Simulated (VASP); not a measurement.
Geometry relaxation of GaN (part 1 of 5)

- system: GaN (F-43m, 4 atoms in the cell)
- method: Kohn-Sham DFT of a periodic cell, PBE, VASP PAW PBE potentials, recommended (VASP 6.6.1)

The structure was built on a prototype by a generator; it need not be a known phase. The run did not end well.

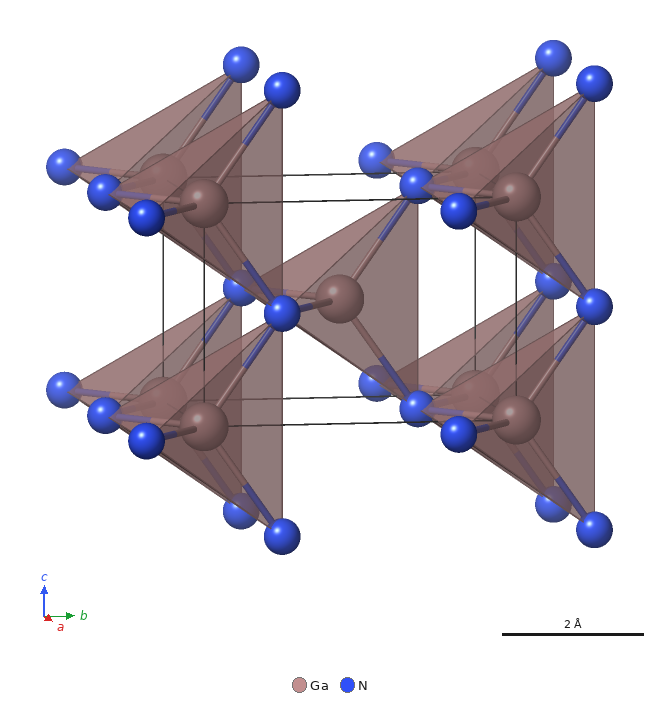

*The structure as given in the input (polyhedral view of the cell of the calculation, seen slightly off an axis; polyhedra are completed across the faces of the cell).*

**INCAR**
```
  ALGO = Fast
  EDIFF = 1E-7
  EDIFFG = -0.02
  ENCUT = 600
  GGA = PE
  IBRION = 2
  ISIF = 3
  ISMEAR = 0
  LASPH = T
  LATTICE_CONSTRAINTS = .FALSE. .FALSE. .TRUE.
  LCHARG = F
  LREAL = F
  LWAVE = F
  NELM = 80
  NSW = 40
  PREC = Accurate
  SIGMA = 0.02
```

**KPOINTS**
```
k-points
0
Gamma
  9 7 9
```

**POSCAR**
```
GaN
1.0
    3.1869311255      0.0000000000      0.0000000000
    0.0000000000      4.5070012200      0.0000000000
    0.0000000000      0.0000000000      3.1869311255
Ga N
2 2
Direct
    0.0000000000      0.0000000000      0.0000000000
    0.5000000000      0.5000000000      0.5000000000
    0.0000000000      0.2500000000      0.5000000000
    0.5000000000      0.7500000000      0.0000000000
```

Launch command:
```bash
cat potpaw_PBE.64/Ga_d/POTCAR potpaw_PBE.64/N/POTCAR > POTCAR
mpirun -np 1 vasp_std > vasp.out
```

**OSZICAR**
```
N       E                     dE             d eps       ncg     rms          rms(c)
DAV:   1     0.277984927511E+03    0.27798E+03   -0.20421E+04  2906   0.327E+03
DAV:   2     0.766863607317E+01   -0.27032E+03   -0.26204E+03  2920   0.541E+02
DAV:   3    -0.267824998845E+02   -0.34451E+02   -0.33925E+02  3036   0.158E+02
DAV:   4    -0.282622586910E+02   -0.14798E+01   -0.14741E+01  3648   0.343E+01
DAV:   5    -0.282896548523E+02   -0.27396E-01   -0.27381E-01  2984   0.417E+00    0.109E+01
RMM:   6    -0.240634089072E+02    0.42262E+01   -0.12101E+01  3132   0.210E+01    0.330E+00
RMM:   7    -0.243056133823E+02   -0.24220E+00   -0.33854E+00  3252   0.117E+01    0.248E+00
RMM:   8    -0.242898937683E+02    0.15720E-01   -0.25367E-01  3121   0.412E+00    0.662E-01
RMM:   9    -0.242891093397E+02    0.78443E-03   -0.66877E-02  3809   0.174E+00    0.426E-01
RMM:  10    -0.242913925384E+02   -0.22832E-02   -0.67907E-02  3217   0.143E+00    0.319E-01
RMM:  11    -0.242892065938E+02    0.21859E-02   -0.11946E-02  3254   0.114E+00    0.474E-02
RMM:  12    -0.242893619251E+02   -0.15533E-03   -0.21133E-03  3494   0.306E-01    0.262E-02
RMM:  13    -0.242894003016E+02   -0.38377E-04   -0.39882E-04  3831   0.140E-01    0.275E-02
RMM:  14    -0.242894134780E+02   -0.13176E-04   -0.12831E-04  3716   0.531E-02    0.331E-02
RMM:  15    -0.242894081418E+02    0.53362E-05   -0.23280E-05  3272   0.340E-02    0.367E-02
RMM:  16    -0.242893976496E+02    0.10492E-04   -0.42916E-05  3129   0.439E-02    0.618E-02
RMM:  17    -0.242894005816E+02   -0.29320E-05   -0.49740E-06  3037   0.219E-02    0.688E-02
RMM:  18    -0.242893988372E+02    0.17443E-05   -0.28444E-06  2688   0.109E-02    0.659E-02
RMM:  19    -0.242893964857E+02    0.23515E-05   -0.10616E-06  2501   0.820E-03    0.558E-02
RMM:  20    -0.242893929545E+02    0.35312E-05   -0.34601E-06  3297   0.150E-02    0.322E-02
RMM:  21    -0.242893921366E+02    0.81790E-06   -0.15510E-06  3102   0.126E-02    0.151E-02
RMM:  22    -0.242893919701E+02    0.16659E-06   -0.73665E-07  2542   0.958E-03    0.416E-03
RMM:  23    -0.242893920399E+02   -0.69830E-07   -0.44116E-07  2184   0.577E-03
   1 F= -.24289392E+02 E0= -.24289392E+02  d E =-.242894E+02
       N       E                     dE             d eps       ncg     rms          rms(c)
DAV:   1    -0.244127227344E+02   -0.12333E+00   -0.24615E+00  3800   0.283E+01    0.199E+00
RMM:   2    -0.243434189653E+02    0.69304E-01   -0.28062E-01  3161   0.645E+00    0.979E-01
RMM:   3    -0.243237421045E+02    0.19677E-01   -0.81370E-02  3146   0.317E+00    0.217E-01
RMM:   4    -0.243233051228E+02    0.43698E-03   -0.18334E-02  3623   0.135E+00    0.123E-01
RMM:   5    -0.243226090621E+02    0.69606E-03   -0.24232E-03  3627   0.496E-01    0.300E-02
RMM:   6    -0.243224807588E+02    0.12830E-03   -0.41188E-04  3551   0.201E-01    0.135E-02
RMM:   7    -0.243222939058E+02    0.18685E-03   -0.14050E-04  3557   0.770E-02    0.176E-02
RMM:   8    -0.243222392926E+02    0.54613E-04   -0.40077E-05  3245   0.457E-02    0.945E-04
RMM:   9    -0.243222145622E+02    0.24730E-04   -0.97895E-06  3335   0.224E-02    0.395E-03
RMM:  10    -0.243222205047E+02   -0.59425E-05   -0.13317E-06  2637   0.971E-03    0.181E-03
RMM:  11    -0.243222192455E+02    0.12592E-05   -0.11377E-06  2585   0.685E-03    0.882E-04
RMM:  12    -0.243222205388E+02   -0.12933E-05   -0.18499E-07  1929   0.444E-03    0.277E-04
RMM:  13    -0.243222201659E+02    0.37288E-06   -0.65883E-08  1616   0.235E-03    0.471E-05
RMM:  14    -0.243222199976E+02    0.16827E-06   -0.20998E-08  1553   0.164E-03    0.747E-05
RMM:  15    -0.243222199997E+02   -0.20791E-08   -0.11339E-08  1499   0.117E-03
   2 F= -.24322220E+02 E0= -.24322220E+02  d E =-.328280E-01
       N       E                     dE             d eps       ncg     rms          rms(c)
DAV:   1    -0.243283073802E+02   -0.60874E-02   -0.31459E-02  3574   0.316E+00    0.231E-01
RMM:   2    -0.243280365803E+02    0.27080E-03   -0.39293E-03  3180   0.769E-01    0.113E-01
RMM:   3    -0.243282089315E+02   -0.17235E-03   -0.10389E-03  3149   0.356E-01    0.255E-02
RMM:   4    -0.243282138810E+02   -0.49495E-05   -0.22844E-04  3543   0.150E-01    0.148E-02
RMM:   5    -0.243281920476E+02    0.21833E-04   -0.31572E-05  3642   0.573E-02    0.354E-03
RMM:   6    -0.243281780855E+02    0.13962E-04   -0.52898E-06  3329   0.232E-02    0.200E-03
RMM:   7    -0.243281510589E+02    0.27027E-04   -0.17874E-06  2696   0.958E-03    0.214E-03
RMM:   8    -0.243281469226E+02    0.41362E-05   -0.55347E-07  2322   0.632E-03    0.129E-04
RMM:   9    -0.243281435497E+02    0.33730E-05   -0.17450E-07  1735   0.353E-03    0.400E-04
RMM:  10    -0.243281441079E+02   -0.55820E-06   -0.41974E-08  1569   0.247E-03    0.167E-04
RMM:  11    -0.243281442224E+02   -0.11452E-06   -0.16569E-08  1524   0.146E-03    0.429E-05
RMM:  12    -0.243281443382E+02   -0.11577E-06   -0.75428E-09  1434   0.108E-03    0.325E-05
RMM:  13    -0.243281442356E+02    0.10253E-06   -0.34357E-09  1156   0.700E-04    0.292E-05
RMM:  14    -0.243281441777E+02    0.57942E-07   -0.18469E-09   901   0.607E-04
   3 F= -.24328144E+02 E0= -.24328144E+02  d E =-.387521E-01
       N       E                     dE             d eps       ncg     rms          rms(c)
DAV:   1    -0.243432540814E+02   -0.15110E-01   -0.12518E-01  3434   0.632E+00    0.463E-01
RMM:   2    -0.243412964543E+02    0.19576E-02   -0.16042E-02  3189   0.155E+00    0.226E-01
RMM:   3    -0.243414691068E+02   -0.17265E-03   -0.42074E-03  3146   0.716E-01    0.511E-02
RMM:   4    -0.243414975137E+02   -0.28407E-04   -0.91881E-04  3534   0.301E-01    0.295E-02
RMM:   5    -0.243414604195E+02    0.37094E-04   -0.12967E-04  3604   0.116E-01    0.708E-03
RMM:   6    -0.243414283802E+02    0.32039E-04   -0.22313E-05  3461   0.476E-02    0.407E-03
RMM:   7    -0.243413627708E+02    0.65609E-04   -0.71706E-06  3289   0.189E-02    0.422E-03
RMM:   8    -0.243413546007E+02    0.81701E-05   -0.21466E-06  2715   0.116E-02    0.217E-04
RMM:   9    -0.243413476719E+02    0.69288E-05   -0.62261E-07  2305   0.600E-03    0.835E-04
RMM:  10    -0.243413494390E+02   -0.17671E-05   -0.11544E-07  1669   0.368E-03    0.383E-04
RMM:  11    -0.243413495101E+02   -0.71062E-07   -0.61632E-08  1578   0.241E-03
   4 F= -.24341350E+02 E0= -.24341350E+02  d E =-.519575E-01
       N       E                     dE             d eps       ncg     rms          rms(c)
DAV:   1    -0.243830549454E+02   -0.41706E-01   -0.49691E-01  3374   0.126E+01    0.929E-01
RMM:   2    -0.243736754390E+02    0.93795E-02   -0.66064E-02  3196   0.317E+00    0.451E-01
RMM:   3    -0.243735134633E+02    0.16198E-03   -0.16964E-02  3138   0.145E+00    0.101E-01
RMM:   4    -0.243736301374E+02   -0.11667E-03   -0.37498E-03  3546   0.607E-01    0.587E-02
RMM:   5    -0.243735549053E+02    0.75232E-04   -0.52831E-04  3589   0.235E-01    0.150E-02
RMM:   6    -0.243734843416E+02    0.70564E-04   -0.91279E-05  3487   0.978E-02    0.820E-03
RMM:   7    -0.243733041551E+02    0.18019E-03   -0.29321E-05  3441   0.387E-02    0.872E-03
RMM:   8    -0.243732936567E+02    0.10498E-04   -0.89450E-06  3275   0.233E-02    0.577E-04
RMM:   9    -0.243732716862E+02    0.21970E-04   -0.23836E-06  2791   0.114E-02    0.176E-03
RMM:  10    -0.243732781075E+02   -0.64213E-05   -0.37275E-07  2163   0.621E-03    0.799E-04
RMM:  11    -0.243732763723E+02    0.17352E-05   -0.22737E-07  1931   0.381E-03    0.256E-04
RMM:  12    -0.243732773325E+02   -0.96019E-06   -0.48691E-08  1575   0.263E-03    0.625E-05
RMM:  13    -0.243732771272E+02    0.20524E-06   -0.17025E-08  1556   0.156E-03    0.122E-05
RMM:  14    -0.243732770076E+02    0.11963E-06   -0.79489E-09  1522   0.117E-03    0.181E-05
RMM:  15    -0.243732769782E+02    0.29434E-07   -0.38961E-09  1294   0.769E-04
   5 F= -.24373277E+02 E0= -.24373277E+02  d E =-.838849E-01
       N       E                     dE             d eps       ncg     rms          rms(c)
DAV:   1    -0.245010744000E+02   -0.12780E+00   -0.19643E+00  3286   0.253E+01    0.187E+00
RMM:   2    -0.244616385278E+02    0.39436E-01   -0.27608E-01  3209   0.650E+00    0.902E-01
RMM:   3    -0.244609188847E+02    0.71964E-03   -0.69028E-02  3120   0.298E+00    0.201E-01
RMM:   4    -0.244611808690E+02   -0.26198E-03   -0.15172E-02  3558   0.121E+00    0.115E-01
RMM:   5    -0.244609272558E+02    0.25361E-03   -0.20347E-03  3555   0.467E-01    0.299E-02
RMM:   6    -0.244607438513E+02    0.18340E-03   -0.36646E-04  3555   0.196E-01    0.168E-02
RMM:   7    -0.244601743664E+02    0.56948E-03   -0.11285E-04  3442   0.776E-02    0.167E-02
RMM:   8    -0.244601950065E+02   -0.20640E-04   -0.33914E-05  3358   0.458E-02    0.120E-03
RMM:   9    -0.244601256972E+02    0.69309E-04   -0.91824E-06  3427   0.226E-02    0.349E-03
RMM:  10    -0.244601446946E+02   -0.18997E-04   -0.13794E-06  2770   0.107E-02    0.138E-03
RMM:  11    -0.244601353183E+02    0.93763E-05   -0.92932E-07  2488   0.661E-03    0.822E-04
RMM:  12    -0.244601395442E+02   -0.42259E-05   -0.17950E-07  1892   0.439E-03    0.105E-04
RMM:  13    -0.244601391919E+02    0.35227E-06   -0.62789E-08  1590   0.242E-03    0.466E-05
RMM:  14    -0.244601389120E+02    0.27992E-06   -0.20811E-08  1556   0.170E-03    0.401E-05
RMM:  15    -0.244601386141E+02    0.29782E-06   -0.10522E-08  1513   0.121E-03    0.229E-05
RMM:  16    -0.244601385121E+02    0.10202E-06   -0.57107E-09  1394   0.904E-04    0.184E-05
RMM:  17    -0.244601384081E+02    0.10397E-06   -0.29360E-09  1140   0.688E-04    0.496E-06
RMM:  18    -0.244601384474E+02   -0.39258E-07   -0.12762E-09   839   0.551E-04
   6 F= -.24460138E+02 E0= -.24460138E+02  d E =-.170746E+00
       N       E                     dE             d eps       ncg     rms          rms(c)
DAV:   1    -0.248816661193E+02   -0.42153E+00   -0.76988E+00  3220   0.505E+01    0.381E+00
RMM:   2    -0.247310798782E+02    0.15059E+00   -0.11913E+00  3222   0.136E+01    0.180E+00
RMM:   3    -0.247430151546E+02   -0.11935E-01   -0.29340E-01  3068   0.629E+00    0.398E-01
RMM:   4    -0.247411465703E+02    0.18686E-02   -0.62069E-02  3549   0.243E+00    0.226E-01
RMM:   5    -0.247393652077E+02    0.17814E-02   -0.83142E-03  3542   0.956E-01    0.605E-02
RMM:   6    -0.247388595281E+02    0.50568E-03   -0.15907E-03  3607   0.405E-01    0.354E-02
RMM:   7    -0.247368745303E+02    0.19850E-02   -0.45967E-04  3519   0.157E-01    0.330E-02
RMM:   8    -0.247371370253E+02   -0.26250E-03   -0.14080E-04  3389   0.916E-02    0.233E-03
RMM:   9    -0.247368447104E+02    0.29231E-03   -0.34686E-05  3651   0.458E-02    0.678E-03
RMM:  10    -0.247369077486E+02   -0.63038E-04   -0.61213E-06  3377   0.209E-02    0.234E-03
RMM:  11    -0.247368405234E+02    0.67225E-04   -0.34425E-06  3034   0.124E-02    0.135E-03
RMM:  12    -0.247368713674E+02   -0.30844E-04   -0.69879E-07  2291   0.760E-03    0.206E-04
RMM:  13    -0.247368699742E+02    0.13932E-05   -0.24987E-07  1799   0.406E-03    0.965E-05
RMM:  14    -0.247368674990E+02    0.24752E-05   -0.74978E-08  1652   0.278E-03    0.542E-05
RMM:  15    -0.247368663420E+02    0.11570E-05   -0.38552E-08  1576   0.198E-03    0.304E-05
RMM:  16    -0.247368647336E+02    0.16085E-05   -0.16982E-08  1540   0.146E-03    0.118E-05
RMM:  17    -0.247368645682E+02    0.16537E-06   -0.90235E-09  1488   0.110E-03    0.136E-05
RMM:  18    -0.247368643540E+02    0.21416E-06   -0.48938E-09  1310   0.839E-04    0.587E-06
RMM:  19    -0.247368642568E+02    0.97270E-07   -0.24930E-09  1062   0.652E-04
   7 F= -.24736864E+02 E0= -.24736864E+02  d E =-.447472E+00
       N       E                     dE             d eps       ncg     rms          rms(c)
DAV:   1    -0.261602507672E+02   -0.14234E+01   -0.29794E+01  3122   0.101E+02    0.792E+00
RMM:   2    -0.256854404312E+02    0.47481E+00   -0.54778E+00  3218   0.296E+01    0.360E+00
RMM:   3    -0.258990894346E+02   -0.21365E+00   -0.13944E+00  3052   0.140E+01    0.788E-01
RMM:   4    -0.258435859231E+02    0.55504E-01   -0.24723E-01  3462   0.489E+00    0.465E-01
RMM:   5    -0.258582367006E+02   -0.14651E-01   -0.36716E-02  3490   0.198E+00    0.106E-01
RMM:   6    -0.258277394057E+02    0.30497E-01   -0.90823E-03  3421   0.112E+00    0.732E-02
RMM:   7    -0.258309008244E+02   -0.31614E-02   -0.27582E-03  3509   0.459E-01    0.668E-02
RMM:   8    -0.258280231562E+02    0.28777E-02   -0.67855E-04  3299   0.242E-01    0.685E-03
RMM:   9    -0.258299966402E+02   -0.19735E-02   -0.19379E-04  3476   0.124E-01    0.109E-02
RMM:  10    -0.258291635828E+02    0.83306E-03   -0.53856E-05  3753   0.633E-02    0.389E-03
RMM:  11    -0.258292907436E+02   -0.12716E-03   -0.19925E-05  3435   0.287E-02    0.687E-04
RMM:  12    -0.258292267117E+02    0.64032E-04   -0.57563E-06  3122   0.153E-02    0.765E-04
RMM:  13    -0.258292182994E+02    0.84123E-05   -0.23245E-06  2292   0.825E-03    0.572E-04
RMM:  14    -0.258293076835E+02   -0.89384E-04   -0.87236E-07  2038   0.527E-03    0.104E-04
RMM:  15    -0.258292938214E+02    0.13862E-04   -0.34433E-07  1795   0.349E-03    0.611E-05
RMM:  16    -0.258292947465E+02   -0.92507E-06   -0.14289E-07  1703   0.237E-03    0.792E-05
RMM:  17    -0.258292965303E+02   -0.17838E-05   -0.59775E-08  1636   0.173E-03    0.903E-05
RMM:  18    -0.258293072604E+02   -0.10730E-04   -0.27440E-08  1566   0.130E-03    0.250E-05
RMM:  19    -0.258293067307E+02    0.52962E-06   -0.12492E-08  1377   0.956E-04    0.238E-05
RMM:  20    -0.258293072414E+02   -0.51065E-06   -0.58357E-09  1087   0.762E-04    0.205E-05
RMM:  21    -0.258293085085E+02   -0.12671E-05   -0.29154E-09   802   0.627E-04    0.153E-05
RMM:  22    -0.258293139821E+02   -0.54736E-05   -0.19060E-09   759   0.582E-04    0.964E-06
RMM:  23    -0.258293138620E+02    0.12008E-06   -0.10557E-09   590   0.532E-04    0.912E-06
RMM:  24    -0.258293128222E+02    0.10398E-05   -0.63445E-10   544   0.505E-04    0.583E-06
RMM:  25    -0.258293119721E+02    0.85011E-06   -0.40070E-10   528   0.488E-04    0.288E-06
RMM:  26    -0.258293118183E+02    0.15375E-06   -0.23190E-10   512   0.480E-04    0.135E-06
RMM:  27    -0.258293118078E+02    0.10547E-07   -0.98380E-11   495   0.471E-04
   8 F= -.25829312E+02 E0= -.25829312E+02  d E =-.153992E+01
       N       E                     dE             d eps       ncg     rms          rms(c)
DAV:   1    -0.304373349058E+02   -0.46080E+01   -0.11366E+02  3090   0.201E+02    0.171E+01
RMM:   2    -0.301580647055E+02    0.27927E+00   -0.28635E+01  3101   0.670E+01    0.706E+00
RMM:   3    -0.323382582446E+02   -0.21802E+01   -0.79428E+00  2984   0.331E+01    0.161E+00
RMM:   4    -0.313432707434E+02    0.99499E+00   -0.10796E+00  3181   0.117E+01    0.121E+00
RMM:   5    -0.322763756283E+02   -0.93310E+00   -0.47562E-01  3096   0.802E+00    0.791E-01
RMM:   6    -0.311224111923E+02    0.11540E+01   -0.47875E-01  3010   0.928E+00    0.506E-01
RMM:   7    -0.314787812470E+02   -0.35637E+00   -0.71767E-02  3133   0.329E+00    0.957E-02
RMM:   8    -0.314845506619E+02   -0.57694E-02   -0.22224E-02  3645   0.133E+00    0.677E-02
RMM:   9    -0.314749860397E+02    0.95646E-02   -0.32154E-03  3336   0.549E-01    0.221E-02
RMM:  10    -0.314889056016E+02   -0.13920E-01   -0.15479E-03  3528   0.280E-01    0.778E-03
RMM:  11    -0.314900798294E+02   -0.11742E-02   -0.42516E-04  3833   0.143E-01    0.503E-03
RMM:  12    -0.314879230879E+02    0.21567E-02   -0.23494E-04  3385   0.608E-02    0.601E-03
RMM:  13    -0.314928250160E+02   -0.49019E-02   -0.85008E-05  3187   0.627E-02    0.197E-03
RMM:  14    -0.314922961337E+02    0.52888E-03   -0.59339E-05  3331   0.256E-02    0.171E-03
RMM:  15    -0.314928793714E+02   -0.58324E-03   -0.20505E-05  2714   0.188E-02    0.191E-03
RMM:  16    -0.314914520935E+02    0.14273E-02   -0.15678E-05  2767   0.179E-02    0.102E-03
RMM:  17    -0.314914347910E+02    0.17302E-04   -0.48643E-06  1986   0.753E-03    0.815E-04
RMM:  18    -0.314914668515E+02   -0.32060E-04   -0.33326E-06  1889   0.490E-03    0.575E-04
RMM:  19    -0.314914547201E+02    0.12131E-04   -0.12354E-06  1781   0.372E-03    0.238E-04
RMM:  20    -0.314914185409E+02    0.36179E-04   -0.85716E-07  1726   0.294E-03    0.641E-05
RMM:  21    -0.314914572318E+02   -0.38691E-04   -0.35313E-07  1668   0.217E-03    0.122E-04
RMM:  22    -0.314914444028E+02    0.12829E-04   -0.23371E-07  1519   0.149E-03    0.868E-05
RMM:  23    -0.314914484485E+02   -0.40457E-05   -0.10066E-07  1206   0.120E-03    0.845E-05
RMM:  24    -0.314914568385E+02   -0.83900E-05   -0.59181E-08   942   0.931E-04    0.478E-05
RMM:  25    -0.314914638037E+02   -0.69652E-05   -0.39117E-08   843   0.821E-04    0.430E-05
RMM:  26    -0.314914645125E+02   -0.70878E-06   -0.15370E-08   690   0.665E-04    0.407E-05
RMM:  27    -0.314914675408E+02   -0.30283E-05   -0.60989E-09   675   0.597E-04    0.401E-05
RMM:  28    -0.314914674556E+02    0.85150E-07   -0.30073E-09   582   0.540E-04
   9 F= -.31491467E+02 E0= -.31491442E+02  d E =-.720208E+01
       N       E                     dE             d eps       ncg     rms          rms(c)
DAV:   1    -0.432202287646E+02   -0.11729E+02   -0.42077E+02  3030   0.420E+02    0.408E+01
RMM:   2    -0.703607779103E+02   -0.27141E+02   -0.17925E+02  2857   0.150E+02    0.137E+01
RMM:   3    -0.493902763442E+02    0.20971E+02   -0.24253E+01  3185   0.442E+01    0.144E+01
RMM:   4    -0.583497181524E+02   -0.89594E+01   -0.10896E+01  2797   0.394E+01    0.592E+00
RMM:   5    -0.598191266522E+02   -0.14694E+01   -0.46481E+00  3439   0.139E+01    0.164E+00
RMM:   6    -0.613488750137E+02   -0.15297E+01   -0.98005E-01  3318   0.726E+00    0.110E+00
RMM:   7    -0.595968871488E+02    0.17520E+01   -0.22577E-01  2846   0.616E+00    0.746E-01
RMM:   8    -0.614840169299E+02   -0.18871E+01   -0.23105E-01  2918   0.537E+00    0.153E+00
RMM:   9    -0.603341431586E+02    0.11499E+01   -0.69861E-02  2876   0.351E+00    0.587E-01
RMM:  10    -0.597809212228E+02    0.55322E+00   -0.32334E-02  2902   0.201E+00    0.135E-01
RMM:  11    -0.598028074238E+02   -0.21886E-01   -0.14379E-02  3695   0.695E-01    0.442E-02
RMM:  12    -0.597161778954E+02    0.86630E-01   -0.18731E-03  3104   0.398E-01    0.137E-01
RMM:  13    -0.598862054584E+02   -0.17003E+00   -0.21768E-03  2794   0.526E-01    0.501E-02
RMM:  14    -0.598609270816E+02    0.25278E-01   -0.70680E-04  3680   0.145E-01    0.306E-02
RMM:  15    -0.598534782127E+02    0.74489E-02   -0.12316E-04  3658   0.554E-02    0.231E-02
RMM:  16    -0.598430669833E+02    0.10411E-01   -0.25413E-05  3204   0.452E-02    0.120E-02
```

Run time: the PBE cell relaxation behind this (4 atoms in its input) was stopped at its time limit after 53 min of wall time on one MPI rank of AMD EPYC 7R43 (Zen 3). The host was shared, so the time is rough.
